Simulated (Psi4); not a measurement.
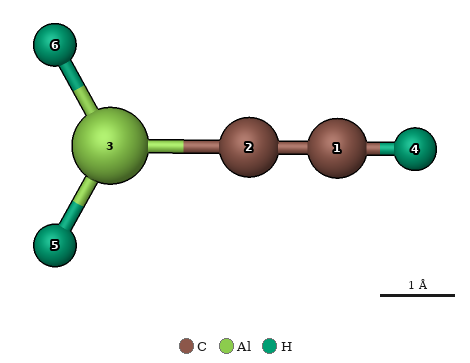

The structure as given in the input (ball-and-stick view, seen on its broad side; atoms are numbered from 1 in the order of the input). Sticks mark near contacts.

**C₂H₃Al: calculation of the molecule and its ions**

- system: C₂H₃Al
- method: EP2/cc-pwCVTZ, RHF (Psi4 1.11)

The geometry comes from this level: PBE0-D4/def2-TZVP.

**Input file (c2h3al.py)**
```python
import psi4

psi4.set_memory('1600 MB')
psi4.set_num_threads(1)
psi4.core.set_output_file('c2h3al.out', False)

geom = psi4.geometry("""
0 1
C     -0.792800    -1.637600    -0.298100
C     -0.266100    -0.564200    -0.106200
Al     0.564800     1.124200     0.195000
H     -1.257000    -2.583100    -0.467400
H      1.356700     1.804700    -0.990500
H      0.436600     1.792000     1.621000
no_reorient
no_com
""")

psi4.set_options({
    'basis': 'cc-pwCVTZ',
    'ep2_num_ip': 4,
    'ep2_num_ea': 2,
    'ints_tolerance': 1e-07,
    'diis_max_vecs': 5,
})

E, wfn = psi4.energy("ep2", return_wfn=True)
print(f'total energy {E:.8f} hartree = {E * 27.211386:.5f} eV')
for k, v in sorted(psi4.core.scalar_variables().items()):
    print(f'{k:45s} {v:18.10f}')
```

Run on 1 thread of Intel Xeon (Granite Rapids), 192 GiB of memory available, shared host.

Command:
```bash
python c2h3al.py
```

**The program's output**
```
SCF Algorithm Type (re)set to DF.

   => Loading Basis Set <=

    Name: CC-PWCVTZ
    Role: ORBITAL
    Keyword: BASIS

         ---------------------------------------------------------
                                   SCF
                              RHF Reference
                        1 Threads,   1525 MiB Core
         ---------------------------------------------------------

  ==> Geometry <==

    Molecular point group: c1
    Full point group: C1

    Geometry (in Angstrom), charge = 0, multiplicity = 1:

       Center              X                  Y                   Z               Mass
    ------------   -----------------  -----------------  -----------------  -----------------
         C           -0.792800000000    -1.637600000000    -0.298100000000    12.000000000000
         C           -0.266100000000    -0.564200000000    -0.106200000000    12.000000000000
         AL           0.564800000000     1.124200000000     0.195000000000    26.981538530000
         H           -1.257000000000    -2.583100000000    -0.467400000000     1.007825032230
         H            1.356700000000     1.804700000000    -0.990500000000     1.007825032230
         H            0.436600000000     1.792000000000     1.621000000000     1.007825032230

  Running in c1 symmetry.

  Rotational constants: A =      4.35396  B =      0.15874  C =      0.15316 [cm^-1]
  Rotational constants: A = 130528.51685  B =   4758.76583  C =   4591.68908 [MHz]
  Nuclear repulsion =   69.410462182866823

  Charge       = 0
  Multiplicity = 1
  Electrons    = 28
  Nalpha       = 14
  Nbeta        = 14

  ==> Algorithm <==

  SCF Algorithm Type is DF.
  DIIS enabled.
  MOM disabled.
  Fractional occupation disabled.
  Guess Type is SAD.
  Energy threshold   = 1.00e-08
  Density threshold  = 1.00e-08
  Integral threshold = 1.00e-07

  ==> Primary Basis <==

  Basis Set: CC-PWCVTZ
    Blend: CC-PWCVTZ
    Number of shells: 67
    Number of basis functions: 187
    Number of Cartesian functions: 212
    Spherical Harmonics?: true
    Max angular momentum: 3

   => Loading Basis Set <=

    Name: (CC-PWCVTZ AUX)
    Role: JKFIT
    Keyword: DF_BASIS_SCF

  ==> Integral Setup <==

  DFHelper Memory: AOs need 0.091 GiB; user supplied 1.118 GiB.
  SCF_SUBTYPE=INCORE selected. In-core MEM_DF algorithm will be used.
  Using in-core AOs.

  ==> MemDFJK: Density-Fitted J/K Matrices <==

    J tasked:                   Yes
    K tasked:                   Yes
    wK tasked:                   No
    Memory [MiB]:              1144
    Algorithm:                 Core
    Schwarz Cutoff:           1E-07
    Mask sparsity (%):      13.6121
    Fitting Condition:        1E-10

   => Auxiliary Basis Set <=

  Basis Set: (CC-PWCVTZ AUX)
    Blend: CC-PVTZ-JKFIT
    Number of shells: 117
    Number of basis functions: 369
    Number of Cartesian functions: 442
    Spherical Harmonics?: true
    Max angular momentum: 4

  Minimum eigenvalue in the overlap matrix is 6.3515492327E-05.
  Reciprocal condition number of the overlap matrix is 1.1340447348E-05.
    Using symmetric orthogonalization.

  ==> Pre-Iterations <==

  SCF Guess: Superposition of Atomic Densities via on-the-fly atomic UHF (no occupation information).

   -------------------------
    Irrep   Nso     Nmo
   -------------------------
     A        187     187
   -------------------------
    Total     187     187
   -------------------------

  ==> Iterations <==

                           Total Energy        Delta E     RMS |[F,P]|

   @DF-RHF iter SAD:  -318.13865094764139   -3.18139e+02   0.00000e+00
   @DF-RHF iter   1:  -319.31220991325915   -1.17356e+00   1.93256e-03 DIIS/ADIIS
   @DF-RHF iter   2:  -319.36270579170565   -5.04959e-02   8.68047e-04 DIIS/ADIIS
   @DF-RHF iter   3:  -319.37558213868539   -1.28763e-02   1.99656e-04 DIIS/ADIIS
   @DF-RHF iter   4:  -319.37634765280302   -7.65514e-04   7.21314e-05 DIIS
   @DF-RHF iter   5:  -319.37648166659250   -1.34014e-04   1.10826e-05 DIIS
   @DF-RHF iter   6:  -319.37648678417111   -5.11758e-06   3.73618e-06 DIIS
   @DF-RHF iter   7:  -319.37648771138350   -9.27212e-07   1.93994e-06 DIIS
   @DF-RHF iter   8:  -319.37648811867211   -4.07289e-07   9.95049e-07 DIIS
   @DF-RHF iter   9:  -319.37648827497588   -1.56304e-07   3.38241e-07 DIIS
   @DF-RHF iter  10:  -319.37648828799030   -1.30144e-08   1.36110e-07 DIIS
   @DF-RHF iter  11:  -319.37648828974937   -1.75908e-09   4.59310e-08 DIIS
   @DF-RHF iter  12:  -319.37648828982117   -7.17932e-11   1.66124e-08 DIIS
   @DF-RHF iter  13:  -319.37648828982873   -7.56017e-12   4.20009e-09 DIIS
  Energy and wave function converged.

  ==> Post-Iterations <==

    Orbital Energies [Eh]
    ---------------------

    Doubly Occupied:

       1A    -58.484011     2A    -11.239259     3A    -11.208314
       4A     -4.897678     5A     -3.213116     6A     -3.210940
       7A     -3.210396     8A     -1.016269     9A     -0.737252
      10A     -0.613094    11A     -0.489532    12A     -0.444362
      13A     -0.402821    14A     -0.394672

    Virtual:

      15A      0.034069    16A      0.121927    17A      0.134505
      18A      0.137375    19A      0.156724    20A      0.174773
      21A      0.186332    22A      0.196632    23A      0.253417
      24A      0.260835    25A      0.295084    26A      0.334187
      27A      0.358475    28A      0.362585    29A      0.397170
      30A      0.420057    31A      0.478886    32A      0.504896
      33A      0.513211    34A      0.529631    35A      0.577401
      36A      0.620835    37A      0.622366    38A      0.638085
      39A      0.664919    40A      0.738967    41A      0.783738
      42A      0.807998    43A      0.821064    44A      0.842625
      45A      0.853084    46A      0.864498    47A      0.880045
      48A      0.893467    49A      0.918589    50A      0.939541
      51A      0.941329    52A      0.970726    53A      1.007292
      54A      1.046665    55A      1.095943    56A      1.120610
      57A      1.128787    58A      1.184150    59A      1.212435
      60A      1.247127    61A      1.267200    62A      1.268248
      63A      1.351839    64A      1.415064    65A      1.425469
      66A      1.481159    67A      1.506372    68A      1.613669
      69A      1.633705    70A      1.678586    71A      1.709093
      72A      1.772178    73A      1.841165    74A      1.849411
      75A      2.026088    76A      2.041266    77A      2.259399
      78A      2.307966    79A      2.430377    80A      2.552159
      81A      2.658233    82A      2.659489    83A      2.703908
      84A      2.805455    85A      2.831229    86A      2.831524
      87A      2.831897    88A      2.951445    89A      2.974776
      90A      3.011648    91A      3.122546    92A      3.153432
      93A      3.162560    94A      3.221851    95A      3.241073
      96A      3.245008    97A      3.246659    98A      3.249335
      99A      3.350836   100A      3.373866   101A      3.421869
     102A      3.424899   103A      3.442488   104A      3.446309
     105A      3.455770   106A      3.524432   107A      3.531976
     108A      3.543049   109A      3.614851   110A      3.628087
     111A      3.646358   112A      3.680218   113A      3.711511
     114A      3.727274   115A      3.751446   116A      3.771415
     117A      3.811153   118A      3.864811   119A      3.877216
     120A      3.937666   121A      4.102387   122A      4.153493
     123A      4.218731   124A      4.251474   125A      4.269220
     126A      4.280835   127A      4.293724   128A      4.303303
     129A      4.331383   130A      4.373325   131A      4.539278
     132A      4.575646   133A      4.686323   134A      4.722752
     135A      4.993216   136A      5.060168   137A      5.172628
     138A      5.195593   139A      5.209000   140A      5.276195
     141A      5.344465   142A      5.452658   143A      5.589604
     144A      5.589826   145A      5.986755   146A      6.019544
     147A      6.330580   148A      6.692029   149A      6.751031
     150A      8.071451   151A      8.513142   152A      8.620337
     153A     10.492546   154A     10.539881   155A     10.753070
     156A     10.759940   157A     11.615631   158A     11.901135
     159A     13.295686   160A     13.438230   161A     13.499188
     162A     13.610109   163A     13.678646   164A     13.734066
     165A     14.330349   166A     14.682319   167A     14.685613
     168A     14.846993   169A     14.857047   170A     14.892960
     171A     14.906425   172A     15.618427   173A     15.638058
     174A     15.657526   175A     17.095649   176A     31.615714
     177A     31.819178   178A     31.952362   179A     34.045176
     180A     50.438831   181A     50.470522   182A     50.636326
     183A     50.640039   184A     51.257269   185A     51.663419
     186A     62.883307   187A     64.434392

    Final Occupation by Irrep:
              A
    DOCC [    14 ]
    NA   [    14 ]
    NB   [    14 ]

  @DF-RHF Final Energy:  -319.37648828982873

   => Energetics <=

    Nuclear Repulsion Energy =             69.4104621828668229
    One-Electron Energy =                -578.4504683560110152
    Two-Electron Energy =                 189.6635178833154498
    Total Energy =                       -319.3764882898287851

Computation Completed

Properties will be evaluated at   0.000000,   0.000000,   0.000000 [a0]

Properties computed using the SCF density matrix

 Multipole Moments:

 ------------------------------------------------------------------------------------
     Multipole            Electronic (a.u.)      Nuclear  (a.u.)        Total (a.u.)
 ------------------------------------------------------------------------------------

 L = 1.  Multiply by 2.5417464519 to convert [e a0] to [Debye]
 Dipole X            :         -2.9856049            2.8823993           -0.1032057
 Dipole Y            :         -4.7789477            4.5682239           -0.2107238
 Dipole Z            :         -0.5524943            0.5145724           -0.0379219
 Magnitude           :                                                    0.2376846

 ------------------------------------------------------------------------------------

	total time  =          2 seconds =       0.03 minutes
   => Loading Basis Set <=

    Name: (CC-PWCVTZ AUX)
    Role: RIFIT
    Keyword: DF_BASIS_EP2

         ---------------------------------------------------------
                  Second-Order Electron Propagator Theory

         ---------------------------------------------------------

  DFHelper Memory: AOs need 0.104 GiB; user supplied 1.192 GiB.
  SCF_SUBTYPE=INCORE selected. In-core MEM_DF algorithm will be used.
  Using in-core AOs.

  ==> Algorithm <==

  Number of orbitals:            6
  Maximum iterations:           20
  Convergence threshold:  5.00e-05

  ==> Iterations <==

   --------------------------------------------
    Iter   Residual RMS      Max RMS    Remain
   --------------------------------------------
      1     0.01976694     0.03943727      6
      2     0.00130031     0.00361537      6
      3     0.00001255     0.00005162      1
      4     0.00001057     0.00004298      0
   --------------------------------------------

  ==> Results <==

    Orbital  Koopmans (eV)     EP2 (eV)   EP2 PS
  ----------------------------------------------
       11A         -13.321       -12.436    0.903
       12A         -12.092       -11.746    0.922
       13A         -10.961       -10.977    0.887
       14A         -10.740       -10.651    0.891
       15A           0.927        -0.095    0.954
       16A           3.318         2.660    0.971
  ----------------------------------------------

  EP2 has completed successfully!

	total time  =          3 seconds =       0.05 minutes
```

**Standard output**
```
total energy -0.00347915 hartree = -0.09467 eV
CURRENT ENERGY                                     -0.0034791516
CURRENT REFERENCE ENERGY                         -319.3764882898
DD SOLVATION ENERGY                                 0.0000000000
EP2 11A ENERGY                                     -0.4570132727
EP2 12A ENERGY                                     -0.4316508687
EP2 13A ENERGY                                     -0.4034121227
EP2 14A ENERGY                                     -0.3914133515
EP2 15A ENERGY                                     -0.0034791516
EP2 16A ENERGY                                      0.0977663769
EP2 ELECTRON AFFINITY                               0.0977663769
EP2 IONIZATION POTENTIAL                           -0.0034791516
HF KINETIC ENERGY                                 319.2498796097
HF POTENTIAL ENERGY                              -638.6263678995
HF TOTAL ENERGY                                  -319.3764882898
HF VIRIAL RATIO                                     2.0003965818
NUCLEAR REPULSION ENERGY                           69.4104621829
ONE-ELECTRON ENERGY                              -578.4504683560
PCM POLARIZATION ENERGY                             0.0000000000
PE ENERGY                                           0.0000000000
SCF ITERATION ENERGY                             -319.3764882898
SCF ITERATIONS                                     13.0000000000
SCF TOTAL ENERGY                                 -319.3764882898
TWO-ELECTRON ENERGY                               189.6635178833
```

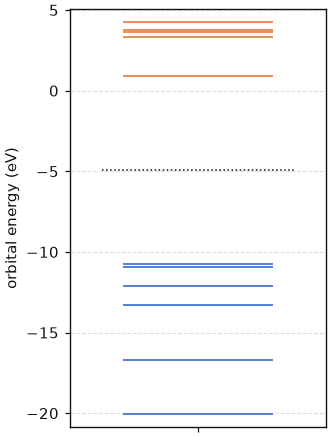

Orbital energies near the frontier; the dotted line parts filled from empty levels, and levels within 0.02 eV of each other stand side by side. Highest filled −10.74 eV, lowest empty 0.93 eV, 11.67 eV apart.

**Results in brief**

| quantity | value |
| --- | --- |
| outcome | converged |
| total energy | −319.376488 hartree |
| basis functions | 187 |
| HOMO | −10.74 eV |
| LUMO | 0.93 eV |
| wall time | 3.9 s |
| peak memory | 0.36 GiB |

**Notes**

Settings noted for this run: ints_tolerance set to 1e-07; diis_max_vecs set to 5. These settings are looser than, or depart from, a standard set-up, so the numbers are not reference values for this system.
